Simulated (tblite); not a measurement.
## Run report: C4H8O3, molecular dynamics

System: C4H8O3.
Method: GFN2-xTB Langevin dynamics, gas phase (tblite 0.8.0).

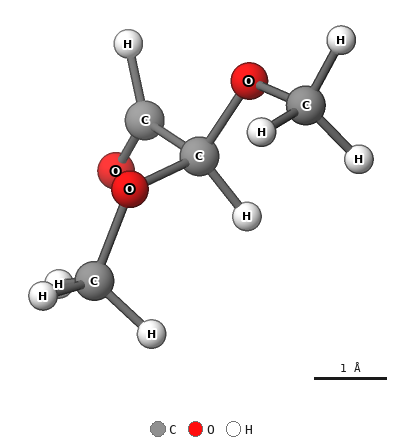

Fig. 1: The starting structure (ball-and-stick view, seen at a tilt). Bond lengths as drawn: C–C 1.52 Å, C–H 1.09 to 1.11 Å and C–O 1.20 to 1.42 Å.

Input
```
{"job": {"dt": 1.5, "steps": 5000, "equilibration": 400, "friction": 0.005, "h_mass": 4.0, "temperature": 300, "xc": "GFN2-xTB", "basis": "xTB", "kind": "md"}, "charge": 0, "multiplicity": 1}
C     -1.948099    -0.509885     0.010441
O     -0.669449    -0.391365     0.588887
C      0.213190     0.477369    -0.106345
C     -0.160753     1.892994     0.315024
O     -1.056513     2.519830    -0.172303
O      1.516686     0.238288     0.280572
C      2.005836    -1.039534    -0.085399
H     -2.495889    -1.202909     0.645173
H     -2.469564     0.451743    -0.018472
H     -1.882398    -0.911610    -1.007726
H      0.072670     0.337241    -1.199697
H      0.421387     2.245383     1.181865
H      3.033021    -1.078078     0.268366
H      1.982790    -1.166027    -1.173931
H      1.419429    -1.831482     0.385896
```

The first line tells a small driver script what to run in tblite; the rest is the geometry in Å.

Machine: 1 CPU thread, shared host.

Launch command:
```bash
OMP_NUM_THREADS=1 python <driver script> task.json out
```

Output
```
t/fs     T/K   E - E0/eV
     0.0    334.2     0.0000
   337.5    378.4     0.4870
   675.0    360.1     0.6526
  1012.5    258.8     0.7516
  1350.0    281.6     0.5489
  1687.5    369.3     0.4493
  2025.0    255.8     0.3944
  2362.5    309.5     0.4198
  2700.0    365.8     0.3870
  3037.5    233.8     0.3252
  3375.0    335.8     0.5261
  3712.5    379.5     0.8302
  4050.0    374.0     0.4847
  4387.5    394.5     0.9770
  4725.0    351.2     0.3826
  5062.5    297.1     0.4962
  5400.0    328.4     0.5194
  5737.5    307.3     0.4943
  6075.0    268.3     0.4104
  6412.5    353.5     0.5567
  6750.0    299.3     0.4628
  7087.5    258.4     0.7581
  7425.0    264.7     0.4933
  7762.5    291.0     0.5015
  8100.0    279.8     0.6301
```

Trajectory as extended XYZ (Å, eV, eV/Å), 15 of the 25 frames kept, from step=0 to step=5400
```
15
Properties=species:S:1:pos:R:3:forces:R:3 step=0 time_fs=0.0 energy=-674.68972 temperature=334.2
C    -1.9481   -0.5099    0.0104    0.0000   0.0000   0.0020
O    -0.6694   -0.3914    0.5889    0.0010   0.0010   0.0000
C     0.2132    0.4774   -0.1063   -0.0030   0.0010   0.0010
C    -0.1608    1.8930    0.3150   -0.0010   0.0010  -0.0010
O    -1.0565    2.5198   -0.1723    0.0010  -0.0020   0.0000
O     1.5167    0.2383    0.2806   -0.0010   0.0010   0.0000
C     2.0058   -1.0395   -0.0854    0.0010  -0.0020   0.0000
H    -2.4959   -1.2029    0.6452    0.0000   0.0000   0.0000
H    -2.4696    0.4517   -0.0185    0.0000   0.0000  -0.0010
H    -1.8824   -0.9116   -1.0077    0.0010   0.0010  -0.0010
H     0.0727    0.3372   -1.1997    0.0000   0.0000   0.0010
H     0.4214    2.2454    1.1819    0.0000  -0.0020  -0.0010
H     3.0330   -1.0781    0.2684   -0.0010   0.0000  -0.0010
H     1.9828   -1.1660   -1.1739    0.0000   0.0000   0.0020
H     1.4194   -1.8315    0.3859    0.0010   0.0000  -0.0010
15
Properties=species:S:1:pos:R:3:forces:R:3 step=450 time_fs=675.0 energy=-674.03717 temperature=360.1
C    -2.3083    0.7261    1.1098   -0.4320  -0.9280  -1.4280
O    -1.1270    0.2094    1.7178   -0.6250   0.6140  -2.3950
C    -0.0327    0.5030    0.8392    0.5530   1.0260   0.7390
C     0.3004    2.0502    0.8790   -1.0950  -0.5930   1.4670
O     0.3953    2.8338   -0.0022    0.2300  -0.1000  -0.9900
O     1.0549   -0.0980    1.3931    0.5850  -2.2630   0.1100
C     0.9884   -1.5684    1.1461   -1.1750   1.9050  -0.7140
H    -3.1708    0.4336    1.6879   -0.0570  -0.2380   0.2610
H    -2.2582    1.7845    1.0596    0.0280   1.2020   0.1410
H    -2.5228    0.4233   -0.0209    0.7730  -0.0670   2.0030
H    -0.1104    0.1363   -0.2027   -0.8370   0.2330   0.0470
H     0.2944    2.4110    1.9401    0.2490  -0.3980  -0.1780
H     1.8403   -1.9467    1.6230    1.0900  -0.5890   0.3450
H     0.9748   -1.6652    0.0352    0.2530  -0.3380   0.6950
H     0.0667   -2.0316    1.5562    0.4610   0.5340  -0.1020
15
Properties=species:S:1:pos:R:3:forces:R:3 step=675 time_fs=1012.5 energy=-673.93812 temperature=258.8
C    -2.3584   -0.3919    1.8146    0.2300   1.1110   0.9850
O    -1.2457    0.5333    2.0896   -2.5220  -1.3190   1.7960
C    -0.2327    0.7524    1.2539    1.0890   1.3360  -1.0760
C     0.2345    2.2811    1.4845   -0.7380  -3.6750   0.8480
O     0.3374    2.9754    0.5561    0.4180   2.1670  -1.2280
O     0.9470    0.0279    1.4955   -0.7120  -1.0960  -0.5540
C     0.7440   -1.3428    1.1239   -0.6730  -0.1930   2.4570
H    -3.1356   -0.0633    2.5417    0.5420  -0.2950  -0.5220
H    -2.7430   -0.3396    0.8264   -0.2600   0.9070  -1.1400
H    -2.1998   -1.4523    1.8990    0.8240  -0.4420   0.7880
H    -0.5964    0.5939    0.2081    0.4840   0.2510  -0.0200
H     0.4514    2.4003    2.5561    0.0540   0.5840  -0.2290
H     1.6856   -1.8160    1.0841    1.2060  -0.2710  -0.3760
H     0.1982   -1.4324    0.2095   -0.2930  -0.0510  -0.5770
H     0.2044   -1.9276    1.9724    0.3500   0.9850  -1.1530
15
Properties=species:S:1:pos:R:3:forces:R:3 step=1125 time_fs=1687.5 energy=-674.24038 temperature=369.3
C    -2.3691   -0.4192    0.8912   -1.4340  -0.9660   1.1740
O    -1.5367   -0.4419    1.9925    0.7760  -0.1480   0.4170
C    -0.4611    0.4237    1.9006    1.3180   0.0800  -0.1230
C    -0.9507    1.8613    1.8116    0.4770   0.6560   0.8000
O    -0.7867    2.5915    0.8777   -0.3210  -0.2080   0.2420
O     0.2758    0.3184    3.0764    0.1340  -0.5610   0.6530
C     0.6495   -1.0391    3.4348   -0.3340   1.1860   1.8500
H    -2.9374   -1.3505    1.0863   -0.3330   0.6450  -0.6240
H    -2.9696    0.4825    0.8694   -0.5210   0.1380   0.0350
H    -1.8431   -0.4790   -0.0058    0.9880  -0.2660  -1.6560
H     0.2660    0.2466    1.0309   -0.9600  -0.2740   0.2680
H    -1.3677    2.1803    2.8151    0.0020  -0.0340  -0.7860
H     1.0002   -0.9928    4.5051    0.0360   0.3810  -0.9450
H     1.4676   -1.3567    2.8213    0.0750  -0.5110  -0.4790
H    -0.2277   -1.6778    3.5374    0.0970  -0.1180  -0.8260
15
Properties=species:S:1:pos:R:3:forces:R:3 step=1575 time_fs=2362.5 energy=-674.26997 temperature=309.5
C    -1.6596   -2.1650    0.6930    0.2130   0.0140   0.5880
O    -0.8342   -1.5728    1.7264   -0.4690  -0.0420  -1.0470
C     0.0720   -0.5134    1.3453   -0.1960  -0.8150  -0.0860
C    -0.8082    0.6591    0.9080    1.5950  -0.2810   1.6590
O    -1.5093    0.6332   -0.0396   -0.7930   0.4240  -0.8990
O     0.7888   -0.1922    2.4918    0.2730  -0.3470  -0.2700
C     1.5608   -1.2979    2.9821   -0.8650   0.5040  -0.8240
H    -2.2540   -2.9697    1.2074    0.6680   0.8070  -0.4610
H    -2.3546   -1.4443    0.2045    0.4720  -0.3490   0.4610
H    -0.9934   -2.5931   -0.0722   -0.2780  -0.0250   0.1240
H     0.7706   -0.8234    0.5003   -0.5900  -0.0770   0.5080
H    -0.6820    1.4503    1.6823   -0.5320   0.2050  -0.4600
H     1.8287   -1.1232    3.9723    0.5310   0.7470   1.5340
H     2.3974   -1.5527    2.3901    1.3200   0.4250  -0.9160
H     1.0037   -2.1884    2.9735   -1.3490  -1.1910   0.0910
15
Properties=species:S:1:pos:R:3:forces:R:3 step=2025 time_fs=3037.5 energy=-674.36456 temperature=233.8
C    -3.3492   -2.2858    1.5436   -1.4770  -0.6260  -0.5720
O    -2.0519   -2.2199    1.9340    1.7620   0.3850   0.6700
C    -1.2040   -1.6422    0.9771    0.8470  -0.3970  -0.3410
C    -1.3912   -0.1741    0.7315   -0.1970   1.2200  -1.5630
O    -1.3436    0.3783   -0.3506   -0.0800  -0.9120   1.4110
O     0.1436   -1.6755    1.4051   -0.7420   0.8820  -0.5090
C     0.6535   -2.9522    1.6225   -0.6050  -0.5980   0.8230
H    -3.8936   -2.8347    2.3165   -0.0770   0.6170   0.2450
H    -3.7619   -1.3101    1.2712   -0.2580   0.0610   0.3890
H    -3.4692   -2.9223    0.6698    0.0930  -0.2090  -0.6920
H    -1.3464   -2.1273   -0.0059    0.1610  -0.5250  -0.0740
H    -1.5196    0.3612    1.6558   -0.0980   0.6220   0.6530
H     1.6818   -2.8131    1.9697   -0.2610  -0.2370  -0.3120
H     0.5164   -3.5883    0.7517    0.5230  -0.0460  -0.3720
H     0.0219   -3.4008    2.4028    0.4100  -0.2360   0.2440
15
Properties=species:S:1:pos:R:3:forces:R:3 step=2250 time_fs=3375.0 energy=-674.16364 temperature=335.8
C    -3.4516   -2.1828    2.3299    2.4740  -2.5230   1.4970
O    -2.1569   -1.6343    2.3098   -0.0270   0.3490   0.8450
C    -1.6166   -1.3627    1.0878    1.1160   1.1560  -1.2020
C    -2.1008   -0.0031    0.5898    0.8010   0.3640   0.7070
O    -2.9597    0.0980   -0.2225   -0.5790   0.4430  -0.4570
O    -0.2069   -1.2226    1.1633   -0.4330  -0.7300  -0.3370
C     0.5157   -2.4128    1.5170   -0.6140   0.0620   0.1650
H    -3.4732   -2.4231    3.3868   -0.7910  -0.0060   0.4570
H    -4.2573   -1.6245    2.0372   -1.5650   1.6300  -0.9270
H    -3.4041   -3.1641    1.8389   -0.3600   0.0820  -0.4460
H    -1.9924   -2.0346    0.3135    0.3310  -0.9290  -0.1890
H    -1.5665    0.8440    1.0918   -0.3950  -0.2040  -0.3100
H     1.4958   -2.0517    1.8858   -0.6970  -0.4650  -0.1210
H     0.6245   -3.1602    0.7055    0.1100   0.7140  -0.1170
H    -0.1158   -2.9212    2.2567    0.6300   0.0570   0.4340
15
Properties=species:S:1:pos:R:3:forces:R:3 step=2700 time_fs=4050.0 energy=-674.20498 temperature=374.0
C    -2.4515   -2.5414    0.9977   -0.2230   1.1660   1.8180
O    -1.6488   -1.5287    1.5822    0.1080   0.3940   1.3400
C    -0.7039   -0.7567    0.8793    0.0690   1.0880   1.1990
C    -1.3324    0.6791    0.8334    1.2800  -1.0960  -0.4010
O    -1.8934    1.0926   -0.1273   -0.5480   0.4710  -0.1330
O     0.5033   -0.5657    1.6263   -0.6900  -1.5220  -0.2300
C     1.1017   -1.8634    1.8969   -0.3680   1.2280   0.0310
H    -2.6646   -3.2139    1.8375   -0.2580   0.1400  -0.0660
H    -3.3723   -2.0974    0.6242    0.0360  -0.2190  -0.3730
H    -1.8545   -3.0645    0.3430    0.8190  -1.1930  -2.0650
H    -0.4713   -1.2333   -0.0627   -0.0210   0.0730  -0.7610
H    -1.0928    1.2273    1.7608   -0.3660  -0.0280  -0.1340
H     2.0389   -1.7143    2.4038    0.3330   0.3530   0.1360
H     1.2906   -2.3276    0.9379   -0.0810  -0.5320  -0.0930
H     0.4424   -2.4050    2.5710   -0.0910  -0.3220  -0.2670
15
Properties=species:S:1:pos:R:3:forces:R:3 step=3150 time_fs=4725.0 energy=-674.30715 temperature=351.2
C    -1.7189   -2.1872   -0.0647   -0.2490   0.6430  -1.0130
O    -0.8987   -1.8353    0.9893    1.4060   0.2010   1.2070
C     0.1570   -0.8877    0.7421   -1.6460   0.9930  -0.7680
C    -0.5196    0.5211    0.6869   -0.1360  -1.0370  -0.2690
O    -0.4083    1.3052   -0.1985    0.0130   0.3420  -0.0710
O     1.0540   -0.7223    1.7350    0.4110  -1.4700   0.9910
C     1.6558   -1.9866    2.1153   -0.3790   1.1980   0.4050
H    -1.9892   -3.2188    0.1118   -0.3500  -0.1790  -0.0370
H    -2.5856   -1.5054   -0.0632   -0.1130  -0.3910  -0.1590
H    -1.2537   -2.1068   -1.0765    0.0460  -0.0450   0.6250
H     0.6390   -1.1989   -0.1801    0.2160   0.0820  -0.7560
H    -1.1973    0.6189    1.5583    0.1980   0.2460  -0.0940
H     2.0142   -1.7920    3.0951    0.5850   0.1330   0.9660
H     2.4806   -2.2245    1.4784    0.3080  -0.3150  -0.6310
H     0.9085   -2.7511    2.2127   -0.3080  -0.3990  -0.3960
15
Properties=species:S:1:pos:R:3:forces:R:3 step=3375 time_fs=5062.5 energy=-674.19348 temperature=297.1
C    -1.6332   -1.6781   -0.1718   -1.1570  -1.7480  -0.7350
O    -0.7908   -1.2384    0.8191    0.4220   1.3540   0.1190
C     0.1309   -0.2126    0.4370    0.4280  -0.1470   0.0920
C    -0.5743    1.1476    0.2392    1.4200  -0.2470   2.8360
O    -1.2729    1.4099   -0.6589   -1.2620   0.5220  -1.8070
O     1.0619   -0.1077    1.4588   -0.7900   1.3500   0.3240
C     1.7837   -1.2628    1.5685   -0.2070  -2.0130   0.7460
H    -2.4571   -2.2003    0.3723    0.3290   0.4750  -0.4160
H    -2.0561   -0.9486   -0.8750    0.1640   0.2110   0.4990
H    -1.1545   -2.4679   -0.7984    0.0560   0.3360   0.1500
H     0.7215   -0.5434   -0.4554   -0.6830   0.2160  -0.3060
H    -0.4139    1.8759    1.1422   -0.0390  -0.9870  -1.0550
H     2.1990   -1.4018    2.5440   -0.1380   0.2780   1.0460
H     2.6243   -1.3053    0.9488    1.3850   0.2060  -1.6310
H     1.1680   -2.1548    1.3583    0.0720   0.1920   0.1400
15
Properties=species:S:1:pos:R:3:forces:R:3 step=3825 time_fs=5737.5 energy=-674.19538 temperature=307.3
C    -1.3152   -1.3848   -0.7616    1.3580  -0.6030  -0.8550
O    -0.7191   -1.2729    0.4958    0.2230   0.9290   0.4120
C    -0.2541    0.0551    0.7683    1.2720  -0.8240   0.2830
C    -1.4064    1.0196    1.0797    0.7450  -0.3650  -0.2140
O    -1.5860    2.0235    0.4623   -0.4720   0.1160   0.2270
O     0.4590    0.0364    2.0009    0.3150   0.0260  -1.4350
C     1.8085   -0.4858    1.8508   -1.7930  -0.1930  -0.0620
H    -0.5177   -1.5479   -1.5938   -1.2310   0.0450   1.1620
H    -2.0198   -2.1766   -0.6503   -0.0910  -1.1520  -0.3070
H    -1.9248   -0.5612   -1.0242   -0.3340   1.3580  -0.2970
H     0.4714    0.3275   -0.1038   -1.1560   0.1920   1.0600
H    -1.9417    0.6666    1.9948   -0.0060   0.3710  -0.4900
H     1.6833   -1.5031    1.4544    0.4400   0.2560  -0.2640
H     2.0826   -0.5800    2.8813    0.7980   0.2340   0.3560
H     2.4049    0.1860    1.2130   -0.0680  -0.3910   0.4230
15
Properties=species:S:1:pos:R:3:forces:R:3 step=4275 time_fs=6412.5 energy=-674.13305 temperature=353.5
C    -1.9636   -0.2149   -0.6771    0.6210  -3.3630  -0.0730
O    -0.9571   -0.5749    0.2452    0.9280   1.9840   0.5080
C     0.0379    0.5104    0.3449   -0.3280  -1.2760   1.7110
C    -0.6048    1.8328    0.8129    0.7610  -2.0710   0.3980
O    -1.1517    2.5758    0.0896   -0.8830   1.4740  -1.0420
O     0.9440    0.1480    1.3855   -1.5270   0.5870  -1.4760
C     1.6107   -1.0686    1.1688    0.4340   0.3110   0.3280
H    -1.4825    0.3070   -1.4444    0.1620   1.0910  -1.4150
H    -2.2280   -1.2406   -1.0621   -0.3230   0.9020   0.0220
H    -2.8179    0.2494   -0.2746   -0.7780   0.7330   0.6050
H     0.4892    0.6363   -0.6544    0.2670  -0.1150   0.1430
H    -0.5307    1.9080    1.8923   -0.0170   0.3110   0.5190
H     2.5298   -0.8250    1.6769    0.7480  -0.6940   0.0300
H     1.7408   -1.2581    0.1207    0.3570   0.0150  -0.6160
H     1.1489   -1.9591    1.5825   -0.4220   0.1120   0.3590
15
Properties=species:S:1:pos:R:3:forces:R:3 step=4725 time_fs=7087.5 energy=-673.93158 temperature=258.4
C    -2.7244    0.1151   -0.9908   -0.7280   1.8410   0.4320
O    -2.2929    0.4232    0.3151    1.0530   1.2660   0.9540
C    -1.0808    1.2560    0.5733   -0.5290  -1.6250   0.4920
C    -1.4355    2.7425    0.8522    0.1620   0.8250   0.2670
O    -1.4299    3.6382    0.0415    0.0090  -1.2820   0.2060
O    -0.4843    0.6685    1.7449   -0.3370   1.1550  -0.7230
C    -0.0919   -0.6550    1.5386    1.5670  -0.7970  -1.0550
H    -2.0607   -0.6187   -1.4191   -0.3050  -0.6940  -0.2700
H    -3.8403   -0.1383   -0.8099    1.9100   0.0480  -0.7670
H    -2.6137    1.0557   -1.6021   -0.5270  -0.7770   0.1730
H    -0.3494    1.1421   -0.2743   -0.6070   0.2510   0.2470
H    -1.6505    3.0397    1.9272    0.1060  -0.9160  -0.6500
H     0.6406   -0.7400    0.6206   -0.8080   0.2210   1.5010
H    -0.9412   -1.2507    1.2709   -0.6160  -0.4900  -0.0840
H     0.3835   -1.1278    2.4392   -0.3490   0.9750  -0.7220
15
Properties=species:S:1:pos:R:3:forces:R:3 step=4950 time_fs=7425.0 energy=-674.19640 temperature=264.7
C    -2.7643   -0.1324    0.1323   -0.4120   0.2100  -1.2630
O    -1.8885    0.2251    1.1671    0.3830   0.4250  -0.8260
C    -0.5304    0.5103    0.8122   -0.9050   1.0880  -0.1710
C    -0.2946    2.0571    0.4202    0.2680  -2.6870  -1.7120
O     0.0446    2.3692   -0.6905   -0.3360   0.0140   0.8750
O     0.2341    0.2656    1.9087    0.8330   1.1380   0.2330
C     0.2281   -1.0570    2.3932    0.3230   0.5320  -1.4000
H    -2.3228   -0.7993   -0.6796   -0.2660   0.3940   1.2350
H    -3.5942   -0.5822    0.6625   -0.0920  -0.5300  -0.1250
H    -3.2380    0.7067   -0.4593    0.7790  -0.1330   0.6780
H    -0.2398   -0.1254   -0.0253    0.0540  -0.1970  -0.5410
H    -0.4324    2.6820    1.2456   -0.2430   1.2130   1.2210
H     0.2769   -1.7396    1.5394    0.2820  -0.2730   0.2520
H    -0.6543   -1.1891    2.9271   -1.6490  -0.6320   0.9880
H     1.0599   -1.0517    3.0434    0.9820  -0.5610   0.5560
15
Properties=species:S:1:pos:R:3:forces:R:3 step=5400 time_fs=8100.0 energy=-674.05961 temperature=279.8
C    -2.2018   -0.0785    0.7944   -1.6490  -2.7090   1.2180
O    -1.2118    0.8065    0.5980    2.3470   1.4670  -0.7660
C     0.0954    0.2754    0.6989   -0.5890   0.3370   2.1620
C     1.1710    1.4189    0.5939   -1.3870  -1.8910   0.7050
O     2.0662    1.3688   -0.1735    0.7770   0.5100  -0.5300
O     0.3338   -0.1420    2.1189   -0.8870   1.6410  -1.0270
C     0.9361   -1.3689    2.3464   -0.2350  -0.0270  -1.7980
H    -2.3141   -0.8592    0.0002    0.2820   0.4180   0.1350
H    -1.9867   -0.6340    1.7535   -0.4700   0.2090  -0.5470
H    -3.1959    0.3832    0.9066    0.6020   0.3000  -0.0850
H     0.2255   -0.6556    0.1456    0.1470   0.2470  -0.7050
H     1.0659    2.0125    1.5140    0.1430   0.4580  -0.3790
H     0.2235   -2.1794    2.2600   -0.3140  -0.4400   0.1050
H     1.3289   -1.2926    3.3126    0.7280  -0.1630   1.3080
H     1.6929   -1.5018    1.5733    0.5070  -0.3570   0.2040
```

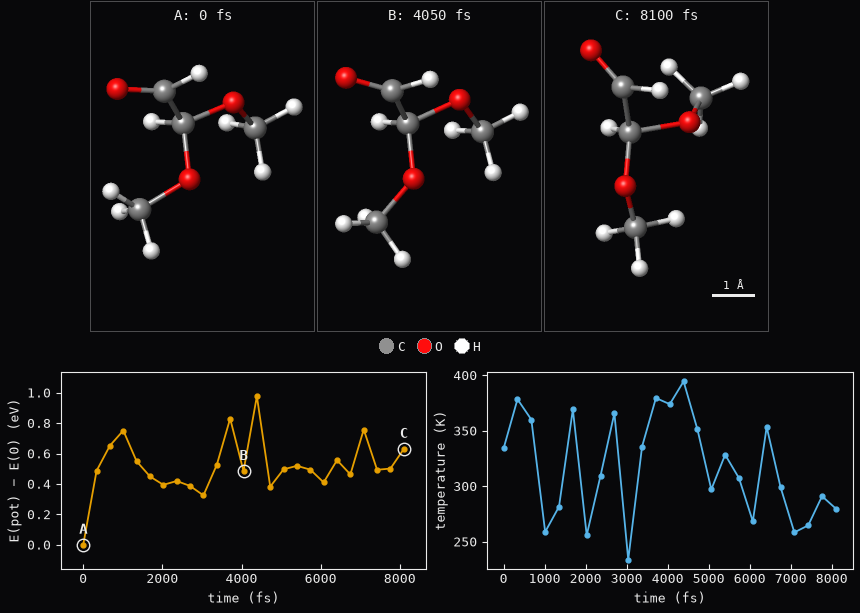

Fig. 2: Frames of the molecular dynamics (ball-and-stick, seen at a tilt) above the curves, on which the letters mark them. The trajectory kept here has 25 frames over 8100 fs. The temperature starts at 334 K, ranges from 234 to 394 K and averages 313 K over the second half. The potential energy ends 0.630 eV above its first value. After an unweighted best fit of the last frame on the first, the root-mean-square displacement is 1.43 Å, and H9 has moved furthest (2.48 Å).

Key numbers

```json
{"quantity": "outcome", "value": "finished"}
{"quantity": "mean temperature over the second half", "value": "313 K"}
{"quantity": "trajectory", "value": "25 frames kept, 8100 fs"}
{"quantity": "wall time", "value": "28 s"}
{"quantity": "peak memory", "value": "0.46 GiB"}
```

Hardware used: one thread of AMD EPYC 7B13. The machine was shared with other jobs.
